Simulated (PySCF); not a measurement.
C₄H₁₁NSi (SMILES N[SiH2]C1CCC1)

Input

```
{"job": {"kind": "uv", "xc": "wB97X-D", "basis": "def2-SVPD", "dynamic": true, "nstates": 6, "ntriplets": 0}, "charge": 0, "multiplicity": 1}
N     -2.666362     0.276190     0.073437
Si    -1.222849     0.886303    -0.675201
C      0.060378    -0.481334    -0.788678
C      0.563577    -0.999781     0.581248
C      1.817502    -0.118056     0.421325
C      1.492804     0.040597    -1.077277
H     -3.168230    -0.482835    -0.376363
H     -3.325179     0.937616     0.469745
H     -0.729727     1.994945     0.203075
H     -1.395401     1.463257    -2.055758
H     -0.308192    -1.254795    -1.484904
H      0.804971    -2.073962     0.551451
H     -0.078905    -0.821639     1.457987
H      1.725735     0.833625     0.966101
H      2.786996    -0.569127     0.680610
H      1.597079     1.049152    -1.511627
H      2.068748    -0.655465    -1.706721
```

Run with:

```sh
OMP_NUM_THREADS=1 python probes_run.py task.json out
```

Geometry: PBE0-D3(BJ)/def2-SVP.

Computed with PySCF 2.14.0, wB97X-D/def2-SVPD, SCF density, gas phase.

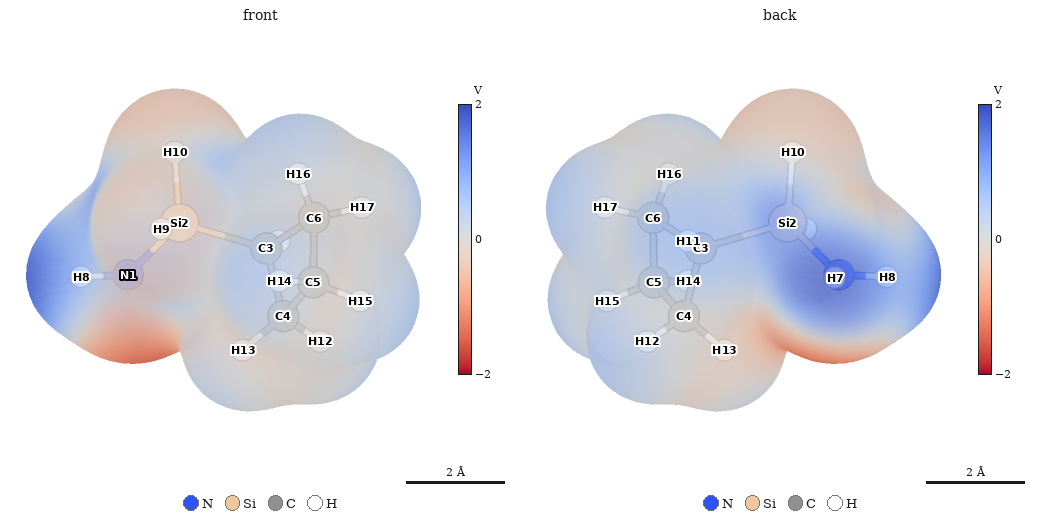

Figure 1. The electrostatic potential painted on the density surface at 0.002 e/bohr³, seen from the front and from behind; the colour scale runs from red (negative) to blue (positive).

> Describe the electrostatic potential map.

The most negative region (about −1.3 V) lies over N1, the most positive (about +1.6 V) over H7 and H8. N1 is a likely acceptor of a hydrogen bond.

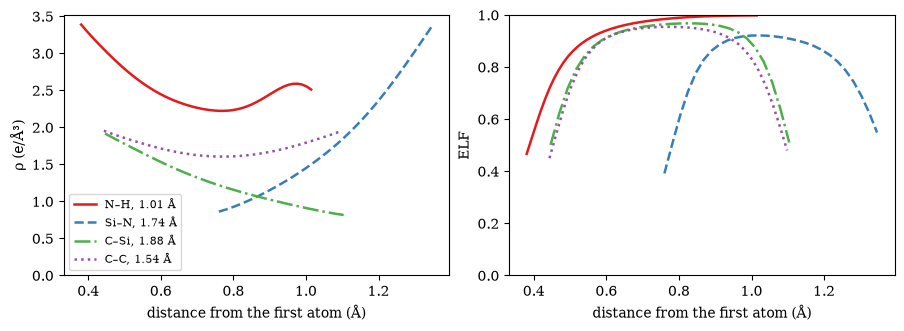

Figure 2. Electron density and electron localisation function along straight lines between neighbouring atoms. The curves leave out the atomic cores.

> What kind of bonding do the profiles show?

N–H (1.01 Å): the density is about 2.8 e/Å³ at the midpoint; the ELF climbs to about 1 towards the hydrogen, as it does in any bond to H; an ordinary covalent bond to hydrogen.
Si–N (1.74 Å): ρ at the midpoint is about 1.1 e/Å³; the ELF peaks at about 0.90 between the atoms (a polar covalent bond).
C–Si (1.88 Å): ρ is about 0.98 e/Å³ halfway; the ELF peaks at about 0.95 between the atoms, as expected for localised, covalent bonding.
C–C (1.54 Å): ρ at the midpoint is about 1.6 e/Å³; the ELF peaks at about 0.95 between the atoms: a shared electron pair.

Timing: the TDDFT wB97X-D/def2-SVPD run behind this (17 atoms in its input) took 53 s (wall time) on one thread of Intel Xeon Platinum 8259CL, with a peak memory of 0.97 GiB. The host was shared with other jobs.
